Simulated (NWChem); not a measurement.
**the pair CH4SSi···N2H4: a chain of runs**

We compute a single-point energy (singlet CH8N2SSi, MP2/STO-3G), then a single-point energy (singlet CH4SSi, MP2/STO-3G), then a single-point energy (singlet N2H4, MP2/STO-3G), then a single-point energy (singlet CH4SSi, MP2/STO-3G), then the energy (singlet N2H4, MP2/STO-3G) of CH8N2SSi and its partners. 

The calculation is run with NWChem 7.3.0.

**1. The structure to begin with**

CH8N2SSi: 13 atoms, total charge 0, spin state singlet. The two molecules were placed rigidly side by side, at 1 times their contact distance; the pair isn't optimised.

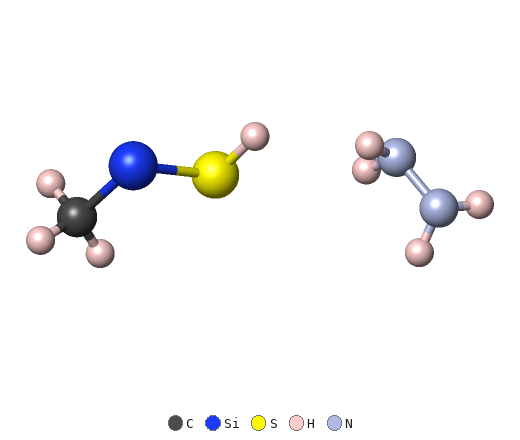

Viewed from a chosen angle; carbon dark grey, silicon blue, sulfur yellow, hydrogen pink, nitrogen light blue.

**2. The energy at MP2/STO-3G (run 1)**

File test.nw:

```
start test
title "CH8N2SSi energy"
memory stack 880 mb heap 220 mb global 1100 mb
charge 0

geometry units angstrom noautosym nocenter noautoz
   C       -0.841630       0.629630      -0.252740
   Si       0.515870       0.231430       1.015960
   S        1.319170      -1.438070      -0.037240
   H       -1.191630      -0.208770      -0.858640
   H       -0.425230       1.384530      -0.933840
   H       -1.695330       1.098930       0.243560
   H        2.318770      -1.697670       0.822960
   N        3.510160      -4.561050      -0.153250
   N        2.975890      -5.803940       0.262330
   H        3.072170      -4.209080      -0.997600
   H        3.358680      -3.888990       0.586170
   H        2.002140      -5.918200       0.002760
   H        3.509840      -6.540390      -0.178010
end

basis spherical bse
   * library STO-3G
end

scf
   thresh 1e-08
   maxiter 80
   noprint "final vectors analysis"
end

mp2
   freeze core 13
   tight
end

task mp2 energy
```

Started as:

```
$ nwchem test.nw > test.out
```

Standard output, shortened:

```text
[...]
  functions       =    41
[...]
  wavefunction    = RHF
[...]
         Total SCF energy =   -828.237155684433
      One-electron energy =  -1641.873300311722
      Two-electron energy =    566.512161999110
 Nuclear repulsion energy =    247.123982628179
        Time for solution =      3.3s
[...]
          Total MP2 energy          -828.432878065244
[...]
```

It took 4.8 s on 1 thread of Intel Xeon Platinum 8259CL at 2.50GHz (Skylake/Cascade Lake), shared host; peak memory 0.1 GiB.

**3. CH4SSi: a single-point energy at MP2/STO-3G (run 2)**

File ch4ssi.nw:

```
start ch4ssi
memory stack 880 mb heap 220 mb global 1100 mb
geometry units angstrom noautosym nocenter noautoz
C       -0.841630       0.629630      -0.252740
Si       0.515870       0.231430       1.015960
S        1.319170      -1.438070      -0.037240
H       -1.191630      -0.208770      -0.858640
H       -0.425230       1.384530      -0.933840
H       -1.695330       1.098930       0.243560
H        2.318770      -1.697670       0.822960
end
basis "ao basis" spherical bse
C library STO-3G
Si library STO-3G
S library STO-3G
H library STO-3G
end
scf
thresh 1e-08
maxiter 80
print low
end
mp2
freeze core 11
tight
end
task mp2 energy
```

Started as:

```
$ nwchem ch4ssi.nw > ch4ssi.out
```

Standard output, shortened:

```text
[...]
  functions       =    27
[...]
  wavefunction    = RHF
[...]
         Total SCF energy =   -718.493267714854
      One-electron energy =  -1263.227019982053
      Two-electron energy =    412.572033429970
 Nuclear repulsion energy =    132.161718837230
        Time for solution =      1.3s
[...]
          Total MP2 energy          -718.601485584028
[...]
```

Run time: 2.2 s. Hardware: 1 thread of Intel Xeon Platinum 8259CL at 2.50GHz (Skylake/Cascade Lake), shared host; peak memory 0.099 GiB.

**4. N2H4: the energy at MP2/STO-3G (run 3)**

File input.nw:

```
start input
memory stack 880 mb heap 220 mb global 1100 mb
charge 0

geometry units angstrom noautosym nocenter noautoz
 N      3.510160    -4.561050    -0.153250
 N      2.975890    -5.803940     0.262330
 H      3.072170    -4.209080    -0.997600
 H      3.358680    -3.888990     0.586170
 H      2.002140    -5.918200     0.002760
 H      3.509840    -6.540390    -0.178010
end

basis spherical bse
 * library STO-3G
end

scf
 thresh 1e-08
 maxiter 80
 print low
end

mp2
 freeze core 2
 tight
end

task mp2 energy
```

Started as:

```
$ nwchem input.nw > input.out
```

Standard output, shortened:

```text
[...]
  functions       =    14
[...]
  wavefunction    = RHF
[...]
         Total SCF energy =   -109.743510409310
      One-electron energy =   -232.537824778918
      Two-electron energy =     80.960617902815
 Nuclear repulsion energy =     41.833696466793
        Time for solution =      0.2s
[...]
          Total MP2 energy          -109.831004063394
[...]
```

Run time: 0.82 s. Hardware: 1 thread of Intel Xeon Platinum 8259CL at 2.50GHz (Skylake/Cascade Lake), shared host; peak memory 0.099 GiB.

**5. CH4SSi among ghost functions: the energy at MP2/STO-3G (with ghost functions) (run 4)**

File nw.nw:

```
start nw
title "CH4SSi mp2"
memory total 2200 mb
geometry units bohr noautosym nocenter noautoz
  C     -1.59045020     1.18982826    -0.47760938
  Si     0.97485302     0.43733932     1.91988615
  S      2.49287001    -2.71755845    -0.07037340
  H     -2.25185434    -0.39451812    -1.62259444
  H     -0.80356824     2.61638251    -1.76470184
  H     -3.20370939     2.07667673     0.46026169
  H      4.38184025    -3.20813135     1.55516901
  bqN      6.633241    -8.619135    -0.289601
  bqN      5.623617   -10.967857     0.495732
  bqH      5.805560    -7.954008    -1.885191
  bqH      6.346985    -7.349126     1.107701
  bqH      3.783496   -11.183777     0.005216
  bqH      6.632636   -12.359546    -0.336390
end
basis "ao basis" spherical bse
  C library STO-3G
  Si library STO-3G
  S library STO-3G
  H library STO-3G
  bqN library N STO-3G
  bqH library H STO-3G
end
scf
  thresh 1e-08
  maxiter 80
  noprint "final vectors analysis"
end
mp2
  freeze core 11
  tight
end
task mp2 energy
```

Started as:

```
$ nwchem nw.nw > nw.out
```

Standard output, shortened:

```text
[...]
  functions       =    41
[...]
  wavefunction    = RHF
[...]
         Total SCF energy =   -718.493548075959
      One-electron energy =  -1263.217584477261
      Two-electron energy =    412.562327066866
 Nuclear repulsion energy =    132.161709334436
        Time for solution =      3.0s
[...]
          Total MP2 energy          -718.601792477724
[...]
```

Run time: 4.5 s. Hardware: 1 thread of Intel Xeon Platinum 8259CL at 2.50GHz (Skylake/Cascade Lake), shared host; peak memory 0.1 GiB.

**6. N2H4 among ghost functions: a single-point energy at MP2/STO-3G (with ghost functions) (run 5)**

File sp.nw:

```
start sp
memory 2200 mb
charge 0
geometry units angstroms noautosym nocenter noautoz
   N     3.510160   -4.561050   -0.153250
   N     2.975890   -5.803940    0.262330
   H     3.072170   -4.209080   -0.997600
   H     3.358680   -3.888990    0.586170
   H     2.002140   -5.918200    0.002760
   H     3.509840   -6.540390   -0.178010
   bqC     -0.841630     0.629630    -0.252740
   bqSi     0.515870     0.231430     1.015960
   bqS      1.319170    -1.438070    -0.037240
   bqH     -1.191630    -0.208770    -0.858640
   bqH     -0.425230     1.384530    -0.933840
   bqH     -1.695330     1.098930     0.243560
   bqH      2.318770    -1.697670     0.822960
end
basis spherical bse
   N library STO-3G
   H library STO-3G
   bqC library C STO-3G
   bqSi library Si STO-3G
   bqS library S STO-3G
   bqH library H STO-3G
end
scf
   thresh 1e-08
   maxiter 80
   print low
end
mp2
   freeze core 2
   tight
end
task mp2 energy
```

Started as:

```
$ nwchem sp.nw > sp.out
```

Standard output, shortened:

```text
[...]
  functions       =    41
[...]
  wavefunction    = RHF
[...]
         Total SCF energy =   -109.743598527040
      One-electron energy =   -232.535758978869
      Two-electron energy =     80.958463985036
 Nuclear repulsion energy =     41.833696466793
        Time for solution =      1.9s
[...]
          Total MP2 energy          -109.831133058313
[...]
```

Wall time 3.3 s (1 thread of Intel Xeon Platinum 8259CL at 2.50GHz (Skylake/Cascade Lake), shared host); peak memory 0.1 GiB.

**7. Results**

| quantity | value |
| --- | --- |
| run 1, MP2/STO-3G: total energy | -828.43288 Eh |
| run 1, MP2/STO-3G: correlation energy (13 core orbitals frozen) | -195.7 mEh |
| CH4SSi: total energy | -718.60149 Eh |
| CH4SSi: correlation energy (11 core orbitals frozen) | -108.2 mEh |
| N2H4: total energy | -109.83100 Eh |
| N2H4: correlation energy (2 core orbitals frozen) | -87.5 mEh |
| CH4SSi among ghost functions: total energy | -718.60179 Eh |
| CH4SSi among ghost functions: correlation energy (11 core orbitals frozen) | -108.2 mEh |
| N2H4 among ghost functions: total energy | -109.83113 Eh |
| N2H4 among ghost functions: correlation energy (2 core orbitals frozen) | -87.5 mEh |
| interaction energy of the rigid parts CH4SSi and N2H4 (parts in their own basis; closest atoms 2.44 Å apart) | -0.011 eV |
| interaction energy of the rigid parts CH4SSi and N2H4 (parts in the whole basis, counterpoise; closest atoms 2.44 Å apart) | 0.001 eV |

In words: The interaction energy of the rigid parts CH4SSi and N2H4 (parts in their own basis; closest atoms 2.44 Å apart) is −0.01 eV (−0.2 kcal/mol). Without counterpoise this holds the superposition error of the basis. The interaction energy of the rigid parts CH4SSi and N2H4 (parts in the whole basis, counterpoise; closest atoms 2.44 Å apart) is 0.00 eV (0.0 kcal/mol). The basis-set superposition error is 1.1 kJ/mol. It is larger than the uncorrected attraction, which is thus an artefact of the basis. Mulliken charges (run 1, MP2/STO-3G) run from -0.39 on C1 to +0.47 on Si2; they depend strongly on the basis.
